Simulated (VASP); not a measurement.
# FeSi2 (Linzhiite) with rev-vdW-DF2 + U: from relaxation to properties, part 2 of 10

What structure does FeSi2 (Linzhiite) take at this level, and what are its properties? The start is a cell from a database of measured crystal structures.

VASP 6.6.1, plane waves and PAW; the level of theory is named at each step.

Still holding for the runs below: The k-mesh is coarse for a metal. A U on the itinerant d states of such a compound is hard to justify; it moves the bands at the Fermi level and favours large moments.

So far, pressure (GPa): step 2 (magnetic order: ferromagnetic) 12.1.

### 3. Magnetic order: antiferromagnetic, q = (0, 0, 1/2)

This step: rev-vdW-DF2, DFT+U (Fe d 5 eV), spin-polarised from an antiferromagnetic start; plane waves and PAW (Fe, Si) (VASP 6.6.1).

System of this step: FeSi2 (Linzhiite). Symmetry: P4/mmm, No. 123, tetragonal system. Conventional cell: a = 2.696 Å, b = 2.696 Å, c = 5.147 Å, α = 90.00°, β = 90.00°, γ = 90.00°. Fe has 8 Si at 2.36 Å nearest. Si has 1 Si at 2.35 Å and 4 Fe at 2.36 Å nearest. Farther neighbours are not listed.

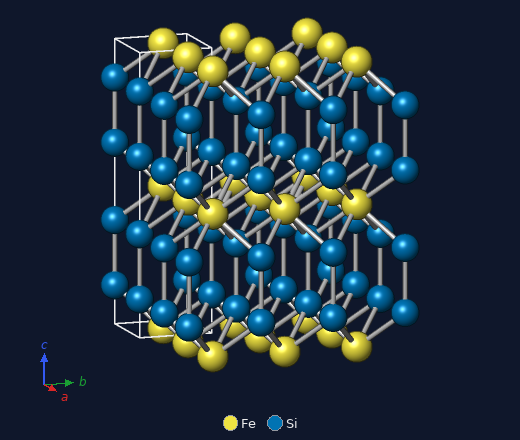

The cell of this step (iron yellow, silicon blue). 3×3×1 cells are drawn. Some periodic images of atoms are drawn too.

Next, a pattern with opposite moments, which needs a doubled cell; q is given in the reciprocal vectors of the primitive cell.

INCAR reads:

```
SYSTEM = FeSi2
PREC = Accurate
ENCUT = 400
EDIFF = 1E-06
NELM = 100
ISMEAR = 0
SIGMA = 0.05
LREAL = .FALSE.
ALGO = Normal
GGA = MK
AGGAC = 0
LUSE_VDW = .TRUE.
PARAM1 = 0.1234
PARAM2 = 0.711357
ZAB_VDW = -1.8867
LASPH = .TRUE.
NBANDS = 25
ISPIN = 2
MAGMOM = 3 -3 0 0 0 0
LDAU = .TRUE.
LDAUTYPE = 2
LDAUL = 2 -1
LDAUU = 5 0
LDAUJ = 0 0
LDAUPRINT = 1
LMAXMIX = 4
LORBIT = 11
LWAVE = .FALSE.
LCHARG = .FALSE.
KPAR = 8
ISIF = 2
```

POSCAR reads:

```
FeSi2
1.0
    2.6960000000      0.0000000000      0.0000000000
    0.0000000000      2.6960000000      0.0000000000
    0.0000000000      0.0000000000     10.2940000000
Fe Si
2 4
Direct
    0.5000000000      0.5000000000      0.0000000000
    0.5000000000      0.5000000000      0.5000000000
    0.0000000000      0.0000000000      0.1358500000
    0.0000000000      0.0000000000      0.6358500000
    0.0000000000      0.0000000000      0.3641500000
    0.0000000000      0.0000000000      0.8641500000
```

KPOINTS reads:

```
Automatic mesh
0
Gamma
8 8 3
0 0 0
```

The projector-augmented-wave data sets are Fe and Si (PBE family, release 64).

Command:

```
> mpirun -np 8 vasp_std
```

The log of the run:

```text
[banner, memory and clock lines left out]
running    8 mpi-ranks, on    1 nodes
 distrk:  each k-point on    1 cores,    8 groups
 distr:  one band on    1 cores,    1 groups

 POSCAR found type information on POSCAR FeSi
 POSCAR found :  2 types and       6 ions
 [... a notice as in an earlier step ...]

 [... a notice as in an earlier step ...]

 [... a notice as in an earlier step ...]

 LDA part: xc-table for (Slater+PW92), standard interpolation
 POSCAR, INCAR and KPOINTS ok, starting setup
 FFT: planning ... GRIDC
 FFT: planning ... GRID_SOFT
 FFT: planning ... GRID
 WAVECAR not read
 entering main loop
       N       E                     dE             d eps       ncg     rms          rms(c)
DAV:   1     0.175791504912E+03    0.17579E+03   -0.11026E+04  3000   0.105E+03
DAV:   2    -0.117525113656E+02   -0.18754E+03   -0.17561E+03  3034   0.258E+02
DAV:   3    -0.231779480637E+02   -0.11425E+02   -0.10874E+02  3963   0.758E+01
DAV:   4    -0.235465082999E+02   -0.36856E+00   -0.36557E+00  3895   0.129E+01
DAV:   5    -0.235595814510E+02   -0.13073E-01   -0.13056E-01  4206   0.241E+00    0.246E+01
DAV:   6    -0.263407900126E+02   -0.27812E+01   -0.35913E+01  4259   0.101E+02    0.212E+01
DAV:   7    -0.220911096700E+02    0.42497E+01   -0.24766E+01  4030   0.100E+02    0.109E+01
DAV:   8    -0.222368578699E+02   -0.14575E+00   -0.27059E+00  4457   0.115E+01    0.521E+00
DAV:   9    -0.222420378250E+02   -0.51800E-02   -0.38033E-01  4571   0.922E+00    0.197E+00
DAV:  10    -0.223178342613E+02   -0.75796E-01   -0.11362E-01  4810   0.426E+00    0.105E+00
DAV:  11    -0.223647215957E+02   -0.46887E-01   -0.52957E-02  4767   0.300E+00    0.760E-01
DAV:  12    -0.223761912517E+02   -0.11470E-01   -0.12894E-02  4800   0.116E+00    0.528E-01
DAV:  13    -0.223862915002E+02   -0.10100E-01   -0.93953E-03  4741   0.132E+00    0.297E-01
DAV:  14    -0.223891741477E+02   -0.28826E-02   -0.54359E-03  4835   0.833E-01    0.162E-01
DAV:  15    -0.223899976945E+02   -0.82355E-03   -0.17328E-03  4787   0.550E-01    0.908E-02
DAV:  16    -0.223900722531E+02   -0.74559E-04   -0.41435E-04  4824   0.285E-01    0.352E-02
DAV:  17    -0.223900779086E+02   -0.56555E-05   -0.55520E-05  4857   0.921E-02    0.124E-02
DAV:  18    -0.223900731141E+02    0.47946E-05   -0.14084E-05  4802   0.496E-02    0.527E-03
DAV:  19    -0.223900747263E+02   -0.16122E-05   -0.16958E-06  2458   0.173E-02    0.241E-03
DAV:  20    -0.223900752484E+02   -0.52206E-06   -0.42932E-07  1734   0.667E-03
   1 F= -.22390075E+02 E0= -.22388387E+02  d E =-.337693E-02  mag=    -0.0000
```

It took 61 s on 8 MPI ranks of Intel Xeon 6975P-C (Granite Rapids), shared host; peak memory 3.1 GiB; 6.8 min of CPU time.

Parts of OUTCAR (step 3):

```text
  LATTYP: Found a simple tetragonal cell.
 ALAT       =     2.6960000000
 C/A-ratio  =     3.8182492582

The static configuration has the point symmetry D_4h.

 Found     30 irreducible k-points:

   k-points           NKPTS =     30   k-points in BZ     NKDIM =     30   number of bands    NBANDS=     25

   dimension x,y,z NGX =    18 NGY =   18 NGZ =   70
   dimension x,y,z NGXF=    36 NGYF=   36 NGZF=  140

   ENCUT  =  400.0 eV  29.40 Ry    5.42 a.u.   4.40  4.40 16.79*2*pi/ulx,y,z

   NELECT =      32.0000    total number of electrons

atom =   1  type =  1  l = 2

 onsite density matrix

spin component  1

  0.8479  0.0000  0.0000  0.0000  0.0000
  0.0000  0.8480 -0.0000  0.0000 -0.0000
  0.0000 -0.0000  0.9017 -0.0000  0.0000
  0.0000  0.0000 -0.0000  0.8480  0.0000
  0.0000 -0.0000  0.0000  0.0000  0.9503

spin component  2

  0.8004 -0.0000  0.0000 -0.0000  0.0000
 -0.0000  0.2909 -0.0000 -0.0000 -0.0000
  0.0000 -0.0000  0.7409  0.0000  0.0000
 -0.0000 -0.0000  0.0000  0.2909 -0.0000
  0.0000 -0.0000  0.0000 -0.0000  0.2671

 occupancies and eigenvectors

  o =  0.2671  v =  0.0000  0.0000  0.0000  0.0000  0.0000  0.0000 -0.0000  0.0000  0.0000 -1.0000      0.0000  0.0000  0.0000  0.0000  0.0000  0.0000  0.0000  0.0000  0.0000  0.0000
  o =  0.2909  v =  0.0000  0.0000  0.0000  0.0000  0.0000  0.0000  0.4746 -0.0000 -0.8802 -0.0000      0.0000  0.0000  0.0000  0.0000  0.0000  0.0000  0.0000  0.0000  0.0000  0.0000
  o =  0.2909  v =  0.0000  0.0000  0.0000  0.0000  0.0000  0.0000 -0.8802  0.0000 -0.4746 -0.0000      0.0000  0.0000  0.0000  0.0000  0.0000  0.0000  0.0000  0.0000  0.0000  0.0000
  o =  0.7409  v =  0.0000  0.0000  0.0000  0.0000  0.0000  0.0000 -0.0000 -1.0000 -0.0000 -0.0000      0.0000  0.0000  0.0000  0.0000  0.0000  0.0000  0.0000  0.0000  0.0000  0.0000
  o =  0.8004  v =  0.0000  0.0000  0.0000  0.0000  0.0000  1.0000  0.0000  0.0000  0.0000  0.0000      0.0000  0.0000  0.0000  0.0000  0.0000  0.0000  0.0000  0.0000  0.0000  0.0000
  o =  0.8479  v =  1.0000  0.0000  0.0000  0.0000  0.0000  0.0000  0.0000  0.0000  0.0000  0.0000      0.0000  0.0000  0.0000  0.0000  0.0000  0.0000  0.0000  0.0000  0.0000  0.0000
  o =  0.8480  v =  0.0000 -0.3277  0.0000  0.9448  0.0000  0.0000  0.0000  0.0000  0.0000  0.0000      0.0000  0.0000  0.0000  0.0000  0.0000  0.0000  0.0000  0.0000  0.0000  0.0000
  o =  0.8480  v =  0.0000 -0.9448  0.0000 -0.3277  0.0000  0.0000  0.0000  0.0000  0.0000  0.0000      0.0000  0.0000  0.0000  0.0000  0.0000  0.0000  0.0000  0.0000  0.0000  0.0000
  o =  0.9017  v =  0.0000  0.0000  1.0000 -0.0000 -0.0000  0.0000  0.0000  0.0000  0.0000  0.0000      0.0000  0.0000  0.0000  0.0000  0.0000  0.0000  0.0000  0.0000  0.0000  0.0000
  o =  0.9503  v =  0.0000  0.0000  0.0000  0.0000  1.0000  0.0000  0.0000  0.0000  0.0000  0.0000      0.0000  0.0000  0.0000  0.0000  0.0000  0.0000  0.0000  0.0000  0.0000  0.0000

atom =   2  type =  1  l = 2

 onsite density matrix

spin component  1

  0.8004 -0.0000 -0.0000 -0.0000 -0.0000
 -0.0000  0.2909 -0.0000 -0.0000  0.0000
 -0.0000 -0.0000  0.7409 -0.0000  0.0000
 -0.0000 -0.0000 -0.0000  0.2909 -0.0000
 -0.0000  0.0000  0.0000 -0.0000  0.2671

spin component  2

  0.8479  0.0000 -0.0000  0.0000  0.0000
  0.0000  0.8480  0.0000  0.0000 -0.0000
 -0.0000  0.0000  0.9017  0.0000  0.0000
  0.0000  0.0000  0.0000  0.8480  0.0000
  0.0000 -0.0000  0.0000  0.0000  0.9503

 occupancies and eigenvectors

  o =  0.2671  v =  0.0000  0.0000 -0.0000 -0.0000 -1.0000  0.0000  0.0000  0.0000  0.0000  0.0000      0.0000  0.0000  0.0000  0.0000  0.0000  0.0000  0.0000  0.0000  0.0000  0.0000
  o =  0.2909  v =  0.0000 -0.1256 -0.0000  0.9921 -0.0000  0.0000  0.0000  0.0000  0.0000  0.0000      0.0000  0.0000  0.0000  0.0000  0.0000  0.0000  0.0000  0.0000  0.0000  0.0000
  o =  0.2909  v =  0.0000 -0.9921 -0.0000 -0.1256 -0.0000  0.0000  0.0000  0.0000  0.0000  0.0000      0.0000  0.0000  0.0000  0.0000  0.0000  0.0000  0.0000  0.0000  0.0000  0.0000
  o =  0.7409  v =  0.0000 -0.0000  1.0000 -0.0000 -0.0000  0.0000  0.0000  0.0000  0.0000  0.0000      0.0000  0.0000  0.0000  0.0000  0.0000  0.0000  0.0000  0.0000  0.0000  0.0000
  o =  0.8004  v =  1.0000  0.0000  0.0000  0.0000  0.0000  0.0000  0.0000  0.0000  0.0000  0.0000      0.0000  0.0000  0.0000  0.0000  0.0000  0.0000  0.0000  0.0000  0.0000  0.0000
  o =  0.8479  v =  0.0000  0.0000  0.0000  0.0000  0.0000  1.0000  0.0000  0.0000  0.0000  0.0000      0.0000  0.0000  0.0000  0.0000  0.0000  0.0000  0.0000  0.0000  0.0000  0.0000
  o =  0.8480  v =  0.0000  0.0000  0.0000  0.0000  0.0000  0.0000 -0.0215 -0.0000  0.9998  0.0000      0.0000  0.0000  0.0000  0.0000  0.0000  0.0000  0.0000  0.0000  0.0000  0.0000
  o =  0.8480  v =  0.0000  0.0000  0.0000  0.0000  0.0000  0.0000 -0.9998 -0.0000 -0.0215  0.0000      0.0000  0.0000  0.0000  0.0000  0.0000  0.0000  0.0000  0.0000  0.0000  0.0000
  o =  0.9017  v =  0.0000  0.0000  0.0000  0.0000  0.0000  0.0000 -0.0000  1.0000  0.0000  0.0000      0.0000  0.0000  0.0000  0.0000  0.0000  0.0000  0.0000  0.0000  0.0000  0.0000
  o =  0.9503  v =  0.0000  0.0000  0.0000  0.0000  0.0000  0.0000  0.0000 -0.0000  0.0000  1.0000      0.0000  0.0000  0.0000  0.0000  0.0000  0.0000  0.0000  0.0000  0.0000  0.0000

 E-fermi :  10.2530

 spin component 1
 k-point     1 :       0.0000    0.0000    0.0000
  band No.  band energies     occupation
    ...
     10       7.1769      1.00000
     11       7.1918      1.00000
     12       7.4238      1.00000
     13       8.4704      1.00000
     14       8.6293      1.00000
     15      10.2669      0.34737
     16      10.2670      0.34608
     17      11.7391      0.00000
     18      14.3028      0.00000
     19      14.3028      0.00000
    ...

 k-point     2 :       0.1250    0.0000    0.0000
  band No.  band energies     occupation
    ...
     11       7.2014      1.00000
     12       7.6953      1.00000
     13       8.2576      1.00000
     14       8.3701      1.00000
     15       9.6969      1.00000
     16      10.3535      0.00225
     17      11.6757      0.00000
     18      12.0651      0.00000
     19      13.4813      0.00000
     20      13.5740      0.00000
    ...

 k-point     3 :       0.2500    0.0000    0.0000
  band No.  band energies     occupation
    ...
     12       7.6916      1.00000
     13       7.8281      1.00000
     14       7.8307      1.00000
     15       7.9444      1.00000
     16       9.3758      1.00000
     17      10.5723      0.00000
     18      11.7915      0.00000
     19      11.8233      0.00000
     20      11.9892      0.00000
     21      14.0019      0.00000
    ...

 k-point     4 :       0.3750    0.0000    0.0000
  band No.  band energies     occupation
    ...
     12       6.1599      1.00000
     13       7.2622      1.00000
     14       7.3653      1.00000
     15       7.4340      1.00000
     16       8.0656      1.00000
     17      10.8063      0.00000
     18      11.2122      0.00000
     19      11.2515      0.00000
     20      12.1013      0.00000
     21      13.4430      0.00000
    ...

Total vdW correction in eV:      3.8534855

  Total        6.2706260      6.2706260      3.0341162      0.0000000      0.0000000      0.0000000
  in kB      134.2757360    134.2757360     64.9708944      0.0000000      0.0000000      0.0000000
  external PRESSURE =     111.1741221 kB  Pullay stress =       0.0000000 kB

  energy-cutoff  :      400.00
  volume of cell :       74.82
      direct lattice vectors                 reciprocal lattice vectors
     2.696000000  0.000000000  0.000000000     0.370919881  0.000000000  0.000000000
     0.000000000  2.696000000  0.000000000     0.000000000  0.370919881  0.000000000
     0.000000000  0.000000000 10.294000000     0.000000000  0.000000000  0.097143967

 POSITION                                       TOTAL-FORCE (eV/Angst)
 -----------------------------------------------------------------------------------
      1.34800      1.34800      0.00000        -0.000000     -0.000000     -0.000000
      1.34800      1.34800      5.14700        -0.000000     -0.000000     -0.000000
      0.00000      0.00000      1.39844         0.000000      0.000000      0.735050
      0.00000      0.00000      6.54544         0.000000      0.000000      0.735050
      0.00000      0.00000      3.74856         0.000000      0.000000     -0.735050
      0.00000      0.00000      8.89556         0.000000      0.000000     -0.735050
 -----------------------------------------------------------------------------------
    total drift:                                0.000000      0.000000      0.000000

  FREE ENERGIE OF THE ION-ELECTRON SYSTEM (eV)
  ---------------------------------------------------
  free  energy   TOTEN  =       -22.3900752484 eV

  energy  without entropy=      -22.3866983183  energy(sigma->0) =      -22.38838678

Total vdW correction in eV:      3.8534929

 total charge
# of ion       s       p       d       tot
------------------------------------------
    1        0.462   0.691   6.742   7.895
    2        0.462   0.691   6.742   7.895
    3        0.743   0.909   0.000   1.652
    4        0.743   0.909   0.000   1.652
    5        0.743   0.909   0.000   1.652
    6        0.743   0.909   0.000   1.652
--------------------------------------------------
tot          3.895   5.018  13.485  22.398

 magnetization (x)
# of ion       s       p       d       tot
------------------------------------------
    1        0.006   0.013   2.003   2.022
    2       -0.006  -0.013  -2.003  -2.022
    3       -0.012  -0.017   0.000  -0.029
    4        0.012   0.017   0.000   0.029
    5        0.012   0.017   0.000   0.029
    6       -0.012  -0.017   0.000  -0.029
--------------------------------------------------
tot          0.000   0.000   0.000   0.000

[... 1 part as in an earlier step ...]

[... 6 further parts left out ...]
```

At this level the cell is under a pressure of 11.1 GPa, so at these settings it is away from equilibrium.

Numbers from this step:

```yaml
scf_cycles: 20
electrons: 32
bands: 25
irreducible_k_points: 30
free_energy_toten: -22.39 eV
energy_at_zero_smearing: -22.39 eV
fermi_energy: 10.25 eV
pressure: 11.12 GPa
```

Spin moment in the PAW sphere by atom:

| atom | spin moment in the PAW sphere (μB) |
| --- | --- |
| Fe1 | 2.02 |
| Fe2 | -2.02 |
| Si3 | -0.03 |
| Si4 | 0.03 |
| Si5 | 0.03 |
| Si6 | -0.03 |

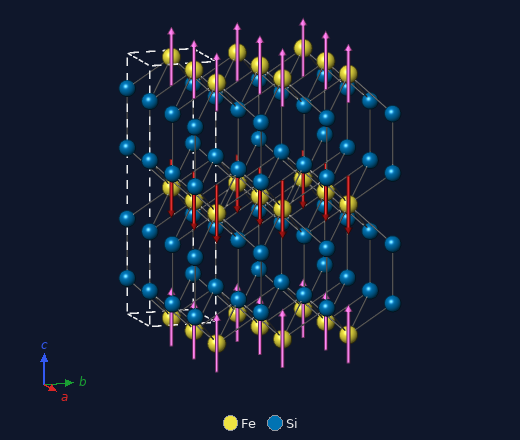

Spin moment in the PAW sphere as arrows, the longest 2.02 μB. Up and down stand for the sign. Arrows give size and sign along the axis of quantisation, drawn up and down the page. The two directions have two colours. 3×3×1 cells are drawn. Some periodic images of atoms are drawn too.

Force by atom:

```
atom  x (eV/Å)  y (eV/Å)  z (eV/Å)   size
 Fe1     0.000     0.000     0.000  0.000
 Fe2     0.000     0.000     0.000  0.000
 Si3     0.000     0.000     0.735  0.735
 Si4     0.000     0.000     0.735  0.735
 Si5     0.000     0.000    -0.735  0.735
 Si6     0.000     0.000    -0.735  0.735
```

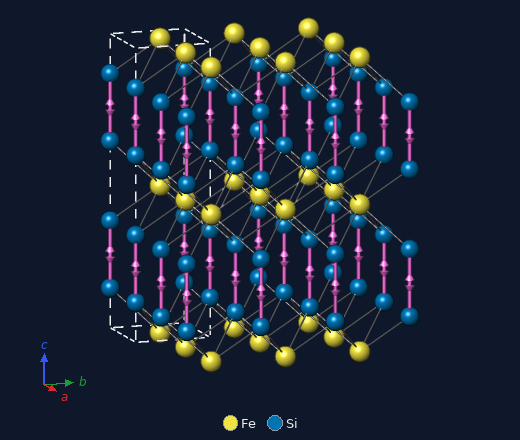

Force as arrows, the longest 0.735 eV/Å. 3×3×1 cells are drawn. Some periodic images of atoms are drawn too.

The energy lies +5.0 meV an atom from the first pattern. The run ends antiferromagnetic with a largest moment of 2.02 μB, and the mesh shows no gap.

(Continued in part 3 of 10.)

[Lines on the potential files, build, host, timing and source positions are cut from VASP's logs without a mark.]

[Logs are printed without paths, hosts, clocks, repeated set-up lines and the standing remarks that a program may print on its own settings, such as how far it seeks lower states.]

[Hosts, paths, dates, database ids (printed as entryN), source tags and the programs' standing remarks are cut or masked in the printed files.]

[A measured line is paired with the nearest computed mode of its activity, which favours agreement.]

[In band tables of VASP the shares of atoms and orbitals are scaled to a sum of 1 inside the atoms' spheres.]
